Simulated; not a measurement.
## What a change does: single-point calculation on C6H14Cl2Ge

System: C6H14Cl2Ge (Ge(iPr)2Cl2).
Method of run 1: RKS PBE-D4/def2-TZVP.

The geometry comes from this level: PBE-D4/def2-SVP. Text and figures count atoms from 1; the logs count them from 0 in places.

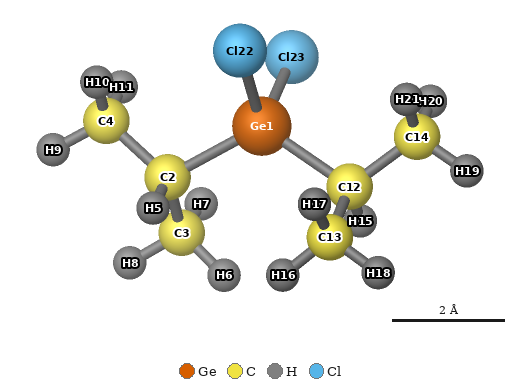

Fig. 1: The structure (ball-and-stick view, seen at a tilt; atoms are numbered from 1 in the order of the input). Sticks mark near contacts. Bond lengths as drawn: Cl–Ge 2.20 Å, C–C 1.53 Å, C–Ge 1.98 Å and C–H 1.11 Å.

Input file, run 1:
```yaml
crystal:
  periodic: [false, false, false]
  atoms:
    - {symbol: Ge, position_ang: [-0.664529, -0.037494, -0.464040]}
    - {symbol: C, position_ang: [-0.820824, 0.211646, 1.492478]}
    - {symbol: C, position_ang: [-0.084075, -0.929031, 2.206937]}
    - {symbol: C, position_ang: [-2.289381, 0.337403, 1.907984]}
    - {symbol: H, position_ang: [-0.296980, 1.174908, 1.683950]}
    - {symbol: H, position_ang: [0.991853, -0.972818, 1.938258]}
    - {symbol: H, position_ang: [-0.534734, -1.912948, 1.960515]}
    - {symbol: H, position_ang: [-0.144966, -0.802366, 3.308824]}
    - {symbol: H, position_ang: [-2.371691, 0.510685, 3.001902]}
    - {symbol: H, position_ang: [-2.789975, 1.178329, 1.388009]}
    - {symbol: H, position_ang: [-2.850530, -0.589346, 1.668374]}
    - {symbol: C, position_ang: [1.135599, -0.190735, -1.270433]}
    - {symbol: C, position_ang: [1.966423, 1.043185, -0.895316]}
    - {symbol: C, position_ang: [1.036019, -0.417112, -2.781217]}
    - {symbol: H, position_ang: [1.568127, -1.095337, -0.787290]}
    - {symbol: H, position_ang: [2.072522, 1.165624, 0.202541]}
    - {symbol: H, position_ang: [1.508100, 1.971021, -1.296098]}
    - {symbol: H, position_ang: [2.990000, 0.967236, -1.320093]}
    - {symbol: H, position_ang: [2.046786, -0.542232, -3.224215]}
    - {symbol: H, position_ang: [0.441373, -1.321065, -3.020061]}
    - {symbol: H, position_ang: [0.551829, 0.446930, -3.281134]}
    - {symbol: Cl, position_ang: [-1.665524, 1.654823, -1.445162]}
    - {symbol: Cl, position_ang: [-1.795431, -1.851308, -0.974724]}
basis:
  gaussian: {orbitals: def2-TZVP, initial_orbitals: start.molden}
hamiltonian: {xc: pbe, dispersion: d4}
scf: {omitted_lower_state_checks: [starts]}
output: {orbitals: {seedname: orbitals}}
```

Command:
```bash
dft run in.yaml --threads 4 --pin off --events-out ev --progress --plain --max-ram 6963MiB
```

Hardware: 4 threads of Arm Neoverse V1, 23 GiB of memory available, shared host.

Output (run 1):
```
Functional definition: PBE
  parameter kappa = 0.804
  parameter beta = 0.06672455060314922
  exchange = pbe_x(kappa = kappa, mu = beta*pi^2/3)
  correlation = pbe_c(beta = beta)
these checks for a lower state are left out or cut short: starts
2566 factors; their error is unknown
mean field evaluation 1: about -87992.3917 eV, gradient 1.7e1 eV
mean field evaluation 2: about -87992.6094 eV, gradient 2.6e-1 eV
mean field evaluation 4: about -87992.5247 eV, gradient 1.1e-3 eV
mean field -87992.52465745 eV, -3233.6656376860 hartree, gradient 1.0e-5 eV, S^2 0.000000; 0 other end points of the search recorded, 0 dependent functions left out
reference -87992.52471815 eV, -3233.6656399167 hartree; 58, 58 occupied and 334, 334 virtual orbitals, 2566 factors
Total energy: -87993.23851656 eV, -3233.6918715243 hartree
Checks for a lower state left out: starts
```

For run 2 the input was changed thus:
```diff
+magnetization: {spin_polarized: true, initial_magnetization: 2}
```

How does run 2 compare with run 1?

With the same method and basis, run 2 lies 122.9 kcal/mol higher. The HOMO goes from −6.58 to −1.15 eV. The LUMO goes from −1.20 to −6.38 eV. Where the LUMO lies below the HOMO, the two belong to different spins, or the levels aren't filled from the bottom. On the same kind of shared host run 2 took about 2.4 times as long.

Output (run 2):
```
Functional definition: PBE
  parameter kappa = 0.804
  parameter beta = 0.06672455060314922
  exchange = pbe_x(kappa = kappa, mu = beta*pi^2/3)
  correlation = pbe_c(beta = beta)
these checks for a lower state are left out or cut short: starts
2566 factors; their error is unknown
mean field evaluation 1: about -87987.0379 eV, gradient 1.2e1 eV
mean field evaluation 2: about -87987.2755 eV, gradient 3.5e-1 eV
mean field evaluation 4: about -87987.1961 eV, gradient 2.7e-2 eV
mean field evaluation 8: about -87987.1961 eV, gradient 1.6e-4 eV
mean field -87987.19608495 eV, -3233.4698162585 hartree, gradient 1.5e-5 eV, S^2 2.003340; 0 other end points of the search recorded, 0 dependent functions left out
reference -87987.19614464 eV, -3233.4698184519 hartree; 59, 57 occupied and 333, 335 virtual orbitals, 2566 factors
Total energy: -87987.90994305 eV, -3233.4960500596 hartree
Checks for a lower state left out: starts
```

The two runs side by side:

| quantity | run 1 | run 2 |
| --- | --- | --- |
| outcome | converged | converged |
| total energy (hartree) | −3233.691872 | −3233.496050 |
| HOMO (eV) | −6.58 | −1.15 |
| LUMO (eV) | −1.20 | −6.38 |
| basis functions | 392 | 392 |
| ⟨S²⟩ | – | 2.003 |
| wall time (shared host) | 9 s | 22 s |
